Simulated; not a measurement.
# I(V) of Re(0001) + 2 layers Ru(0001) / 5.0 Å vacuum / Re(0001)

Aim: the current through Re(0001) + 2 layers Ru(0001) / 5.0 Å vacuum / Re(0001) against voltage, with the density solved under bias.

Method: plane-wave DFT, PBE, PAW files; density and current solved under bias between two reservoirs (Landauer), atoms on ideal sites; PAW set soft_1, in the first sound run; inputs show where later runs differ.

## (1) Starting point

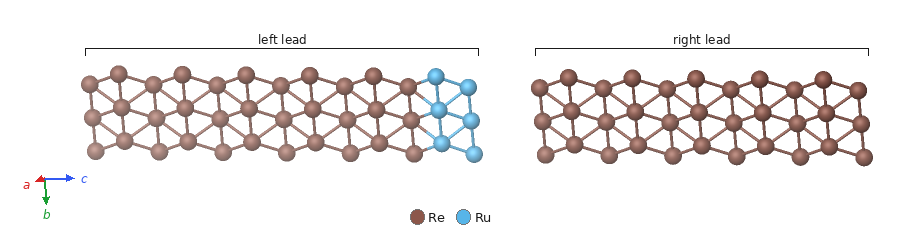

Start, viewed from the side, with the c axis across the page; rhenium brown, ruthenium blue. 1×3×1 cells are drawn.

The cell holds 24 atoms: 22 Re and 2 Ru. Cell: a = 2.761 Å, b = 2.761 Å, c = 67.781 Å, α = 90.0°, β = 90.0°, γ = 120.0°. It derives from Re and Ru. Regions: left lead, 13 atoms (11 Re and 2 Ru); right lead, 11 atoms (11 Re). Vacuum lies along c.

## (2) The bias sweep

The density is solved on a 8×8 mesh with one point along the slab's normal, since vacuum closes the cell; the transmission takes a finer 18×18 mesh, because tunnelling weighs small parts of the zone. The current is taken at 300 K, and the energy step of 0.036 eV resolves that Fermi function; the density is filled with the wider smearing of 0.1 eV, which the coarser mesh needs. The outer part of each lead acts as a reservoir. Both signs of the bias are run because the two electrodes differ.

Input file input.yaml:

```yaml
crystal:
  lattice:
    - [2.7608, 0.0, 0.0]
    - [-1.3804, 2.3909229348, 0.0]
    - [0.0, 0.0, 67.7812950516]
  atoms:
    - { symbol: Re, position: [0.3333333333, 0.6666666667, 0.1032733292] }
    - { symbol: Re, position: [0.6666666667, 0.3333333333, 0.1361599833] }
    - { symbol: Re, position: [0.3333333333, 0.6666666667, 0.1690466373] }
    - { symbol: Re, position: [0.6666666667, 0.3333333333, 0.2019332913] }
    - { symbol: Re, position: [0.3333333333, 0.6666666667, 0.2348199454] }
    - { symbol: Re, position: [0.6666666667, 0.3333333333, 0.2677065994] }
    - { symbol: Re, position: [0.3333333333, 0.6666666667, 0.3005932534] }
    - { symbol: Re, position: [0.6666666667, 0.3333333333, 0.3334799074] }
    - { symbol: Re, position: [0.3333333333, 0.6666666667, 0.3663665615] }
    - { symbol: Re, position: [0.6666666667, 0.3333333333, 0.3992532155] }
    - { symbol: Re, position: [0.3333333333, 0.6666666667, 0.4321398695] }
    - { symbol: Ru, position: [0.6666666667, 0.3333333333, 0.4637532866] }
    - { symbol: Ru, position: [0.3333333333, 0.6666666667, 0.4940934667] }
    - { symbol: Re, position: [0.3333333333, 0.6666666667, 0.5678601305] }
    - { symbol: Re, position: [0.6666666667, 0.3333333333, 0.6007467845] }
    - { symbol: Re, position: [0.3333333333, 0.6666666667, 0.6336334385] }
    - { symbol: Re, position: [0.6666666667, 0.3333333333, 0.6665200926] }
    - { symbol: Re, position: [0.3333333333, 0.6666666667, 0.6994067466] }
    - { symbol: Re, position: [0.6666666667, 0.3333333333, 0.7322934006] }
    - { symbol: Re, position: [0.3333333333, 0.6666666667, 0.7651800546] }
    - { symbol: Re, position: [0.6666666667, 0.3333333333, 0.7980667087] }
    - { symbol: Re, position: [0.3333333333, 0.6666666667, 0.8309533627] }
    - { symbol: Re, position: [0.6666666667, 0.3333333333, 0.8638400167] }
    - { symbol: Re, position: [0.3333333333, 0.6666666667, 0.8967266708] }
kpoints:
  mp_grid: { grid: [8, 8, 1] }
hamiltonian:
  xc: pbe
  pseudopotentials: { kind: paw, paw: { folder: soft_1 } }
scf:
  occupations: { method: fermi_dirac, width: 0.1 }
  max_iter: 80
output:
  current_voltage:
    leads: [[4, 6], [17, 19]]
    bias: [0.5, -0.5, 1.0, -1.0]
    kmesh: [18, 18]
    de: 0.036
    electrode_ends: [12, 13]
  write_potential: true
  write_density: true
  volumetric_format: npy
  elf: true
```

On the command line:

```console
$ dft run input.yaml --threads 4 --pin off --max-ram 15360MiB --backend cpu --events-out ev --progress --plain --runs-dir out
```

Numbers of over 12 decimals in the logs are rounded to 6 here.

Log:

```text
Engine: dft, aarch64-unknown-linux-gnu
Pseudopotentials: kind: paw
Pseudopotential: Re, paw, valence charge 15, recommended cutoff 420 eV (normal), soft_1/Re.paw
Pseudopotential: Ru, paw, valence charge 16, recommended cutoff 420 eV (normal), soft_1/Ru.paw
Functional definition: PBE
  parameter kappa = 0.804
  parameter beta = 0.066725
  exchange = pbe_x(kappa = kappa, mu = beta*pi^2/3)
  correlation = pbe_c(beta = beta)
Crystal: 24 atoms, lattice volume = 447.415 Å³
Basis set: ecut = 420 eV, 8717 PW (Γ)
Bands: 218, of which v1, the nominal top of the filled ones, is band 181 counted from 1 (180 counted from 0)
Symmetry: 6 space group operations
Space group: P3m1 (ITA 156), of the structure as read, at distance tolerance 7.6e-5 Å
k-points: 10 of 64 (time reversal used)
Non-local potential: Re, projectors of the file, l = 0: 3, l = 1: 2, l = 2: 2, l = 3: 1
Non-local potential: Ru, projectors of the file, l = 0: 3, l = 1: 2, l = 2: 2, l = 3: 1
PAW form: soft (Blöchl's): semilocal exchange-correlation on the pseudo side does not see the compensation charge
PAW one-centre angular grid: Re, 590 points (default); XC on 64 Gauss nodes
PAW one-centre angular grid: Ru, 590 points (default); XC on 64 Gauss nodes
Initial wavefunctions: pseudopotential atomic-orbital guess
Functional: x = pbe(κ = 0.804, μ = 0.219515), c = pbe(β = 0.066725)
SCF iter   1: F=—  HF=-250888.383389 eV  |F-HF|=—  |Δ(HF+E_count)|=         —  Δρ=8.28e-2  dr2=8.42e2  ethr=3.10e-3  ⟨swp⟩=7.5  Hψ=8945  notcnv=0  defer=9
preconditioner: auto → LDOS  [metal: Δε(μ)=0.036 eV  Ē_g=5.665 eV  σ=0.100 eV  W_gap=0.09  n_scr=74 (ndim 8)  ℏωp=22.9 eV  f_vac=0.181  D(μ)=16.46/eV (n_scr^D=54)  β→1.0]
SCF iter   2: F=—  HF=-250881.737234 eV  |F-HF|=—  |Δ(HF+E_count)|=    6.65e0  Δρ=5.42e-2  dr2=7.22e1  ethr=3.10e-3  ⟨swp⟩=3.4  Hψ=5478  notcnv=0  defer=69
SCF iter   3: F=—  HF=-250878.375594 eV  |F-HF|=—  |Δ(HF+E_count)|=    3.36e0  Δρ=2.09e-2  dr2=1.33e1  ethr=3.10e-3  ⟨swp⟩=3.4  Hψ=5377  notcnv=0  defer=68
SCF iter   4: F=—  HF=-250877.719540 eV  |F-HF|=—  |Δ(HF+E_count)|=   6.56e-1  Δρ=3.99e-3  dr2=2.22e0  ethr=3.10e-3  ⟨swp⟩=2.4  Hψ=4107  notcnv=0  defer=68
SCF iter   5: F=—  HF=-250877.690962 eV  |F-HF|=—  |Δ(HF+E_count)|=   2.86e-2  Δρ=1.78e-3  dr2=5.06e-1  ethr=6.14e-4  ⟨swp⟩=2.0  Hψ=3264  notcnv=0  defer=72
SCF iter   6: F=—  HF=-250877.686308 eV  |F-HF|=—  |Δ(HF+E_count)|=   4.65e-3  Δρ=6.17e-4  dr2=4.72e-2  ethr=1.40e-4  ⟨swp⟩=2.0  Hψ=2388  notcnv=0  defer=72
SCF iter   7: F=—  HF=-250877.685772 eV  |F-HF|=—  |Δ(HF+E_count)|=   5.36e-4  Δρ=2.51e-4  dr2=2.57e-3  ethr=1.30e-5  ⟨swp⟩=2.0  Hψ=3044  notcnv=0  defer=72
SCF iter   8: F=—  HF=-250877.685770 eV  |F-HF|=—  |Δ(HF+E_count)|=   2.48e-6  Δρ=1.07e-4  dr2=5.22e-4  ethr=7.11e-7  ⟨swp⟩=2.0  Hψ=2990  notcnv=0  defer=72
SCF iter   9: F=—  HF=-250877.685787 eV  |F-HF|=—  |Δ(HF+E_count)|=   1.71e-5  Δρ=4.23e-5  dr2=1.30e-4  ethr=1.44e-7  ⟨swp⟩=2.0  Hψ=2771  notcnv=0  defer=72
SCF iter  10: F=—  HF=-250877.685782 eV  |F-HF|=—  |Δ(HF+E_count)|=   4.49e-6  Δρ=1.18e-5  dr2=2.58e-6  ethr=3.58e-8  ⟨swp⟩=2.0  Hψ=2777  notcnv=0  defer=72
SCF iter  11: F=—  HF=-250877.686372 eV  |F-HF|=—  |Δ(HF+E_count)|=   5.90e-4  Δρ=4.59e-6  dr2=6.18e-7  ethr=7.13e-10  ⟨swp⟩=3.0  Hψ=3758  notcnv=0  defer=72
SCF iter  12: F=—  HF=-250877.686372 eV  |F-HF|=—  |Δ(HF+E_count)|=   6.38e-8  Δρ=2.26e-6  dr2=1.13e-7  ethr=1.71e-10  ⟨swp⟩=2.1  Hψ=2916  notcnv=0  defer=72
SCF iter  13: F=-250877.686372 eV  HF=-250877.686372 eV  |F-HF|=6.11e-9  |Δ(HF+E_count)|=   8.12e-9  Δρ=7.74e-7  dr2=9.92e-9  ethr=2.76e-11  ⟨swp⟩=10.1  Hψ=5600  notcnv=0
SCF 1 converged in 13 iterations: F = -250877.686372 eV  dr2 = 9.92e-9
  greatest PAW one-centre occupation: 1.000 electrons in one spin orbital (limit 2), on the Re atom at site 6 (counted from 0), in its partial waves of l = 0
bias +0 V, iteration  1: dr2 2.54e-1 eV, mean Fermi level 17.8143 eV
bias +0 V, iteration  2: dr2 2.20e-3 eV, mean Fermi level 17.8139 eV
bias +0 V, iteration  3: dr2 1.03e-3 eV, mean Fermi level 17.8148 eV
bias +0 V, iteration  4: dr2 3.63e-5 eV, mean Fermi level 17.8152 eV
bias +0 V, iteration  5: dr2 4.68e-6 eV, mean Fermi level 17.8156 eV
bias +0 V, iteration  6: dr2 2.95e-7 eV, mean Fermi level 17.8157 eV
bias +0 V, iteration  7: dr2 7.91e-8 eV, mean Fermi level 17.8158 eV
bias +0.5 V, iteration  1: dr2 6.59e2 eV, mean Fermi level 17.8097 eV
bias +0.5 V, iteration  2: dr2 1.05e2 eV, mean Fermi level 17.7998 eV
bias +0.5 V, iteration  3: dr2 1.28e0 eV, mean Fermi level 17.8005 eV
bias +0.5 V, iteration  4: dr2 3.37e-2 eV, mean Fermi level 17.8008 eV
bias +0.5 V, iteration  5: dr2 1.57e-3 eV, mean Fermi level 17.8012 eV
bias +0.5 V, iteration  6: dr2 1.80e-4 eV, mean Fermi level 17.8012 eV
bias +0.5 V, iteration  7: dr2 1.30e-5 eV, mean Fermi level 17.8011 eV
bias +0.5 V, iteration  8: dr2 3.90e-6 eV, mean Fermi level 17.8012 eV
bias +0.5 V, iteration  9: dr2 4.13e-7 eV, mean Fermi level 17.8012 eV
bias +0.5 V, iteration 10: dr2 6.91e-8 eV, mean Fermi level 17.8013 eV
bias -0.5 V, iteration  1: dr2 1.18e0 eV, mean Fermi level 17.8328 eV
bias -0.5 V, iteration  2: dr2 1.32e-1 eV, mean Fermi level 17.8330 eV
bias -0.5 V, iteration  3: dr2 3.56e-3 eV, mean Fermi level 17.8333 eV
bias -0.5 V, iteration  4: dr2 1.34e-4 eV, mean Fermi level 17.8332 eV
bias -0.5 V, iteration  5: dr2 9.53e-6 eV, mean Fermi level 17.8331 eV
bias -0.5 V, iteration  6: dr2 1.22e-6 eV, mean Fermi level 17.8331 eV
bias -0.5 V, iteration  7: dr2 5.08e-7 eV, mean Fermi level 17.8331 eV
bias -0.5 V, iteration  8: dr2 4.85e-8 eV, mean Fermi level 17.8331 eV
bias +1 V, iteration  1: dr2 4.05e0 eV, mean Fermi level 17.7935 eV
bias +1 V, iteration  2: dr2 5.23e-1 eV, mean Fermi level 17.7961 eV
bias +1 V, iteration  3: dr2 8.32e-2 eV, mean Fermi level 17.7978 eV
bias +1 V, iteration  4: dr2 4.27e-3 eV, mean Fermi level 17.7985 eV
bias +1 V, iteration  5: dr2 1.16e-4 eV, mean Fermi level 17.7984 eV
bias +1 V, iteration  6: dr2 2.35e-5 eV, mean Fermi level 17.7984 eV
bias +1 V, iteration  7: dr2 4.68e-6 eV, mean Fermi level 17.7984 eV
bias +1 V, iteration  8: dr2 9.49e-7 eV, mean Fermi level 17.7984 eV
bias +1 V, iteration  9: dr2 1.19e-7 eV, mean Fermi level 17.7984 eV
bias +1 V, iteration 10: dr2 1.72e-8 eV, mean Fermi level 17.7984 eV
bias -1 V, iteration  1: dr2 5.25e0 eV, mean Fermi level 17.8465 eV
bias -1 V, iteration  2: dr2 2.60e-1 eV, mean Fermi level 17.8490 eV
bias -1 V, iteration  3: dr2 5.00e-2 eV, mean Fermi level 17.8500 eV
bias -1 V, iteration  4: dr2 2.83e-3 eV, mean Fermi level 17.8502 eV
bias -1 V, iteration  5: dr2 2.84e-4 eV, mean Fermi level 17.8498 eV
bias -1 V, iteration  6: dr2 1.16e-5 eV, mean Fermi level 17.8500 eV
bias -1 V, iteration  7: dr2 1.77e-5 eV, mean Fermi level 17.8500 eV
bias -1 V, iteration  8: dr2 1.24e-6 eV, mean Fermi level 17.8501 eV
bias -1 V, iteration  9: dr2 4.79e-8 eV, mean Fermi level 17.8501 eV
transmission: 182 of 1813 steps passed
transmission: 363 of 1813 steps passed
[...]
transmission: 1813 of 1813 steps passed
WARN: The output density's exchange-correlation potential varies sharply where the density is thin. Do not read a vacuum level from v_tot or v_xc, or from such a field of the output density. On a cell that repeats whose density bears no net charge and no dipole along the vacuum's axis use v_es (v_loc + v_h of the components); under efield.dipole_correction with no amplitude use v_es + v_field, which holds any externa [...]
SCF converged after 13 iterations
Free energy (F): -250877.686372 eV
Harris-Foulkes:  -250877.686372 eV  (|F-HF|=6.11e-9)
Internal energy: -250876.928392 eV  (E = F + TS)
E sigma→0 (E₀):  -250877.307382 eV
Entropy (-TS):   -0.757981 eV (-31.583 meV/atom)
Fermi energy:    17.808540 eV
--- Per-component energies (eV) ---
  E_band       = -3896.873959
  E_kinetic    = 12413.495700
  E_local      = -548706.039158  (includes V_loc(G=0)·N_el)
  E_nonlocal   = 2592.603525
  E_hartree    = 270256.731035
  E_xc         = -8177.842330
  E_vxc        = -6803.292908  (∫ρ·V_xc dr)
  E_paw        = -198504.775492  (= ΣΔE_a)
  E_vpaw       = -3907.093132  (= ΣTr[D̂ρ^β])
  E_aug_tail   = 0.002445  (compensation charges beyond the density's cutoff)
  E_ewald      = 219248.895883
  E_smearing   = -0.757981  (= −TS)
  E_closure    = 0.000000  (closes the sum)
  Σ components = -250877.686372   (vs F -250877.686372, Δ=0.00e0)
--- Band table (eV; the first three rows and the last of 10) ---
  k-point 0: bands = [... 177 lower, 16.7358, 16.8696, 16.8799, 16.8799, 16.8800, 16.8800, 17.0160, 17.0160, ... 33 higher]
  k-point 1: bands = [... 177 lower, 16.8631, 16.8725, 16.9354, 16.9979, 17.0256, 17.0296, 17.0763, 17.1377, ... 33 higher]
  k-point 2: bands = [... 177 lower, 17.2070, 17.4141, 17.4444, 17.6426, 17.6921, 17.7315, 17.8118, 17.9884, ... 33 higher]
  k-point 9: bands = [... 177 lower, 17.7283, 17.7580, 17.8772, 17.9615, 18.1371, 18.3408, 18.4844, 18.5821, ... 33 higher]
--- Current–voltage curve ---
  leads      : [4, 6] from 7.00 to 29.29 and [17, 19] from 38.49 to 60.78 Å, reservoirs outside 21.19 and 46.60
  electrodes : end at 33.49 and 38.49 Å
  density    : 320 bands, filled at a thermal energy of 1.000e-1 eV; current at 300 K
  bias (V)   current (A)   every other point   every other energy   edges, levels   drop (V)   electrons moved   misfit (meV)   iterations
        +0      0.0000e0            0.0000e0             0.0000e0        0.0000e0     +0.000            0.00e0          101.5   7
      +0.5     3.0349e-6           1.8816e-6            3.0766e-6       6.9102e-8     +0.468           2.73e-3           70.5   10
      -0.5    -1.7296e-6          -6.9615e-7           -1.7221e-6       1.6215e-8     -0.478          -6.51e-3          107.4   8
        +1     5.1658e-6           4.6372e-6            5.1803e-6       1.2551e-7     +0.941           7.56e-3           78.0   10
        -1    -4.5989e-6          -2.8541e-6           -4.6094e-6       4.9411e-8     -0.957          -1.21e-2          115.4   9
  At 0 V the conductance is 4.9938e-6 S, 7.5654e13 S/m².
```

It took 28 min on 4 threads of Arm Neoverse V2, shared host; peak memory 3.9 GiB.

This step gave:

- free energy: -250877.6864 eV
- energy at zero smearing: -250877.3074 eV
- Fermi energy: 17.81 eV
- conductance at 0 V: 7.57e13 S/m²
- conductance at 0 V per cell: 0.06445 G₀
- current at 0.5 V: 3.03e-6 A
- voltage drop at 0.5 V: 0.4679 V
- current at -0.5 V: -1.73e-6 A
- voltage drop at -0.5 V: -0.4783 V
- current at 1 V: 5.17e-6 A
- voltage drop at 1 V: 0.9408 V
- current at -1 V: -4.60e-6 A
- voltage drop at -1 V: -0.9570 V
- cell area: 6.601 Å²
- I/V at the lowest positive bias, per cell: 0.07834 G₀

Cell area 6.601 Å². Table of current through one cell, I by bias:

```
bias (V)  current through one cell, I (μA)
  -1.000                             -4.60
  -0.500                             -1.73
   0.000                                 0
   0.500                              3.03
   1.000                              5.17
```

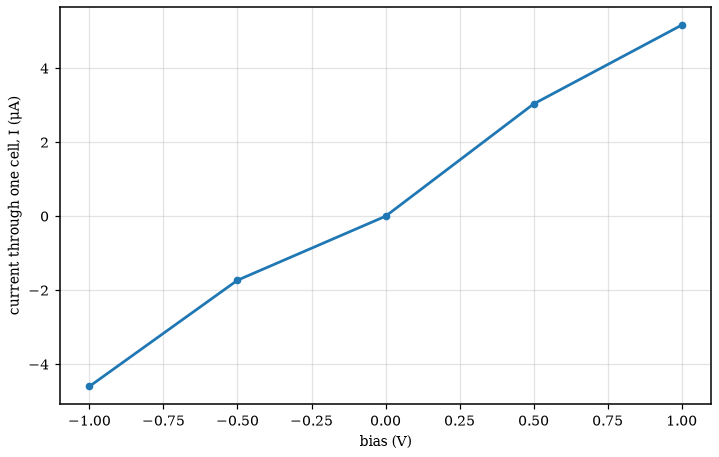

Current through one cell, I, plotted against bias.

Curves for up to five of the biases; the window between the two Fermi levels is ±V/2. The transmission per spin, zone mean by energy, zero at the mean Fermi level; read off at these points:

```csv
energy (eV),0 V,0.5 V,-0.5 V,1 V,-1 V
-0.792,-,-,-,0.0791,0.0356
-0.648,-,-,-,0.0476,0.0666
-0.504,-,0.0565,0.0407,0.0221,0.0497
-0.360,-,0.0628,0.0908,0.0408,0.0569
-0.216,0.0697,0.0637,0.0508,0.141,0.0615
-0.144,0.0872,0.0690,0.0790,0.0982,0.0692
-0.072,0.0682,0.0944,0.0583,0.0874,0.0634
0.000,0.0536,0.0641,0.0361,0.0581,0.0618
0.072,0.0917,0.0906,0.0392,0.0428,0.0603
0.108,0.104,0.0970,0.0354,0.0531,0.0601
0.216,0.0703,0.0707,0.0197,0.0366,0.0738
0.360,-,0.0776,0.0466,0.0686,0.0698
0.504,-,0.0462,0.0572,0.0465,0.0313
0.648,-,-,-,0.0601,0.0578
0.792,-,-,-,0.0640,0.0457
```

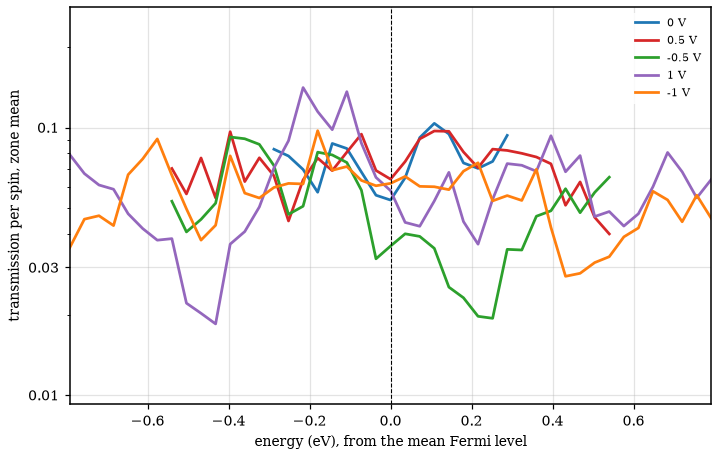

Transmission per spin, zone mean against energy.

Open channels of the leads at 0 V, zone mean against energy, zero at the Fermi level:

| energy (eV) | channels left | channels right |
| --- | --- | --- |
| -0.288 | 1.42 | 1.42 |
| -0.252 | 1.33 | 1.33 |
| -0.216 | 1.46 | 1.49 |
| -0.180 | 1.41 | 1.41 |
| -0.144 | 1.41 | 1.41 |
| -0.108 | 1.30 | 1.28 |
| -0.072 | 1.34 | 1.32 |
| -0.036 | 1.30 | 1.28 |
| 0.000 | 1.28 | 1.33 |
| 0.036 | 1.33 | 1.33 |
| 0.072 | 1.39 | 1.35 |
| 0.108 | 1.30 | 1.30 |
| 0.144 | 1.30 | 1.30 |
| 0.180 | 1.30 | 1.33 |
| 0.216 | 1.34 | 1.38 |
| 0.252 | 1.34 | 1.32 |
| 0.288 | 1.38 | 1.38 |

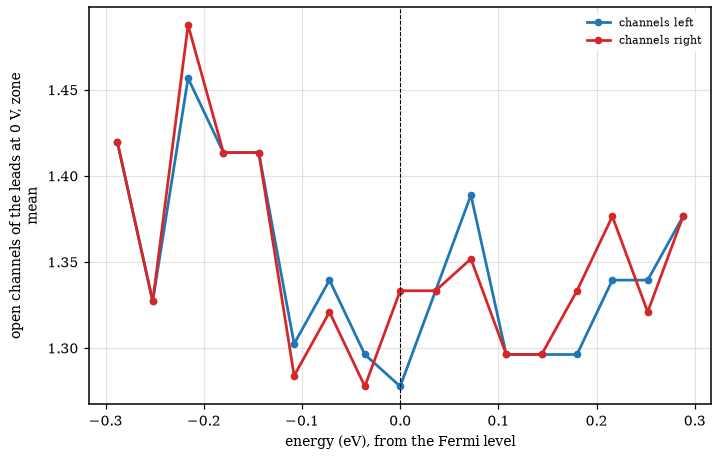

Open channels of the leads at 0 V, zone mean, plotted against energy.

The Hartree potential energy less that at 0 V, planar mean by z:

| z (Å) | 0.5 V (eV) | -0.5 V (eV) | 1 V (eV) | -1 V (eV) |
| --- | --- | --- | --- | --- |
| 0 | -0.0153 | 0.0158 | -0.0215 | 0.0293 |
| 10 | 0.235 | -0.233 | 0.482 | -0.465 |
| 20 | 0.224 | -0.227 | 0.464 | -0.456 |
| 30 | 0.180 | -0.214 | 0.365 | -0.423 |
| 40 | -0.205 | 0.243 | -0.453 | 0.481 |
| 50 | -0.255 | 0.260 | -0.502 | 0.519 |
| 60 | -0.264 | 0.267 | -0.516 | 0.533 |

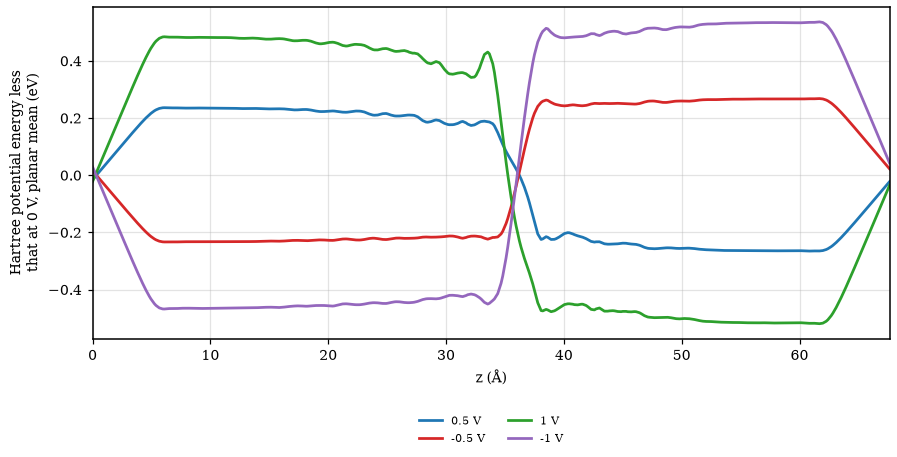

Hartree potential energy less that at 0 V, planar mean, plotted against z.

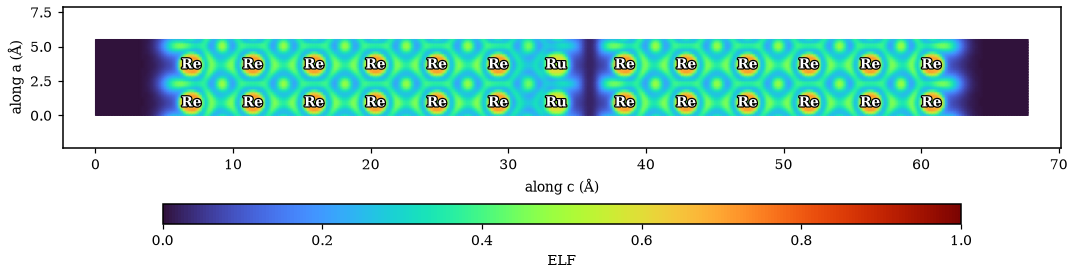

ELF in the ca plane at fractional y = 0.667, with atoms of Re and Ru within 0.2 Å of it. It is the smooth field of the valence electrons, not physical close to the nuclei.

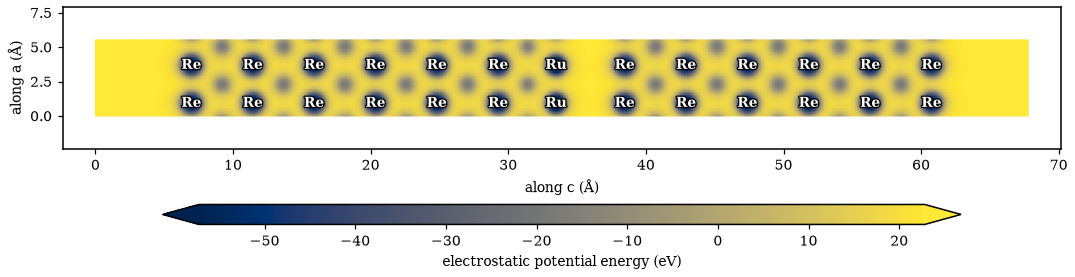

Electrostatic potential energy in the ca plane at fractional y = 0.667, with atoms of Re and Ru within 0.2 Å of it. With pseudopotentials it is smooth inside the atoms' cores, unlike the true potential.

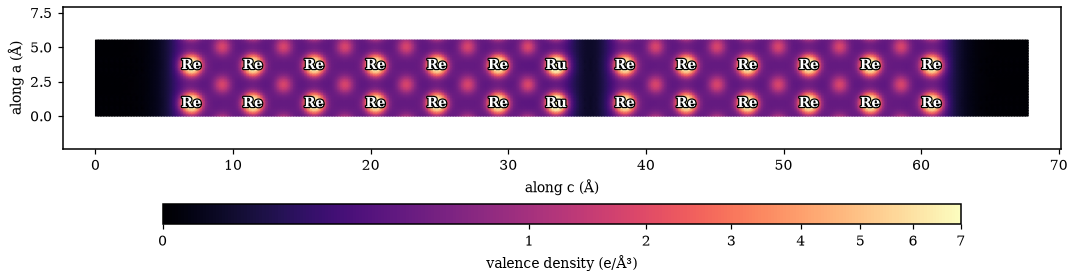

Valence density in the ca plane at fractional y = 0.667, with atoms of Re and Ru within 0.2 Å of it. It is the smooth field of the valence electrons, not physical close to the nuclei. The colour scale is stretched toward low values.

The biased cycles converged, and the potential of a lead differs from one period to the next by at most 115 meV, more than the few hundredths of an eV wanted.

By hand: at 1 V the transmission averages 0.0676 per spin between −V/2 and V/2, so I ≈ G0 T V = 7.748×10⁻⁵ S × 0.0676 × 1 V = 5.2e-6 A, against 5.2e-6 A from the program's sum.

[end of part 1 of 2]

[Logs are printed without paths, hosts, clocks, repeated set-up lines and the standing remarks that a program may print on its own settings, such as how far it seeks lower states.]

[Hosts, paths, dates, database ids (printed as entryN), source tags and the programs' standing remarks are cut or masked in the printed files.]
